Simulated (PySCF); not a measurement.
**C₄H₁₁GeNO: density, localisation and related maps**

```xyz
18

C     2.6808    0.6516   -0.5450
C     1.8372   -0.5741   -0.7073
O     1.9570   -1.3626   -1.6070
Ge    0.3298   -0.8349    0.6434
N    -1.3126   -0.2102    0.1071
C    -1.9744   -0.8933   -0.9840
C    -1.5386    1.2176    0.0625
H     3.2957    0.5206    0.3451
H     2.0304    1.5094   -0.3740
H     3.3178    0.8206   -1.4110
H     0.5777   -0.0846    1.9374
H     0.0808   -2.3019    0.8676
H    -1.7933   -1.9642   -0.8978
H    -1.6245   -0.5584   -1.9688
H    -3.0511   -0.7130   -0.9265
H    -2.6101    1.4183    0.1458
H    -1.1811    1.6784   -0.8684
H    -1.0303    1.6869    0.9046
```

Geometry: GFN2-xTB.

Computed with PySCF, wB97X-D/def2-SVPD, SCF density, gas phase.

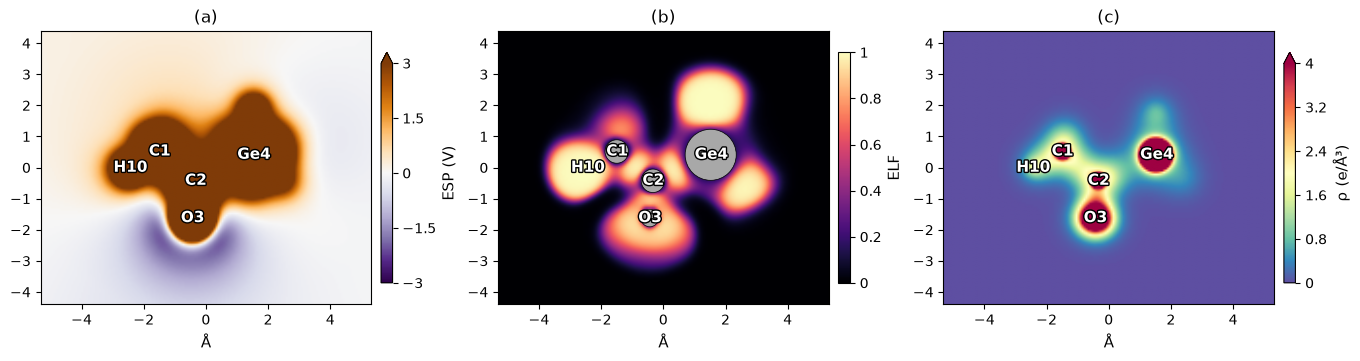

Figure 1. (a) electrostatic potential; (b) ELF; (c) electron density on the plane of atoms C1, C2 and O3. Grey discs cover the atomic cores in the ELF map.

> What does the map show?

The section cuts through C, O, Ge and H sites.
C–O (1.20 Å): ρ at the midpoint is about 3.4 e/Å³; the ELF peaks at about 0.85 between the atoms (a multiple bond).
C–C (1.50 Å): ρ is about 1.8 e/Å³ halfway; the ELF peaks at about 0.95 between the atoms (a shared electron pair).
C–Ge (2.04 Å): ρ is about 0.81 e/Å³ halfway; the ELF peaks at about 0.95 in the valence shell of C, 0.7 Å from its nucleus, and is about 0.75 at the midpoint.
C–H (1.09 Å): ρ is about 2 e/Å³ halfway; the ELF climbs to about 1 towards the hydrogen, as it does in any bond to H; an ordinary covalent bond to hydrogen.
The ELF also peaks beside O3, away from the bonds: lone-pair regions.
In this plane, outside the dense part of the molecule, the potential is most negative (−2.0 V) near O3.

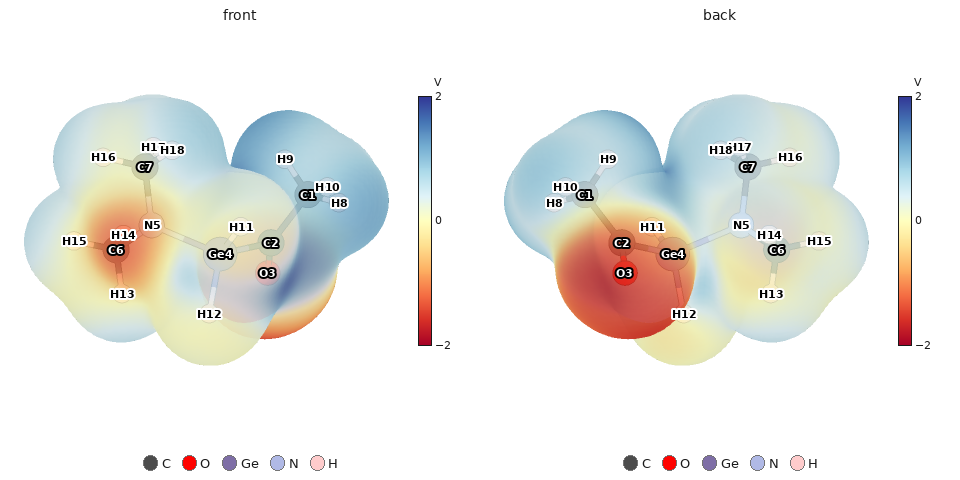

Figure 2. The electrostatic potential painted on the density surface at 0.002 e/bohr³, seen from the front and from behind; the colour scale runs from red (negative) to blue (positive).

> Describe the electrostatic potential map.

The most negative region (about −1.6 V, or −37 kcal/mol for a unit charge) lies over O3, the most positive (about +1.4 V, or +32 kcal/mol for a unit charge) over Ge4. O3 is a likely acceptor of a hydrogen bond.

> How polar is the molecule by this calculation?

Its dipole moment is 2.48 D.

Timing: the TDDFT wB97X-D/def2-SVPD run behind this (18 atoms in its input) took 2.9 min on one thread (processor not recorded).
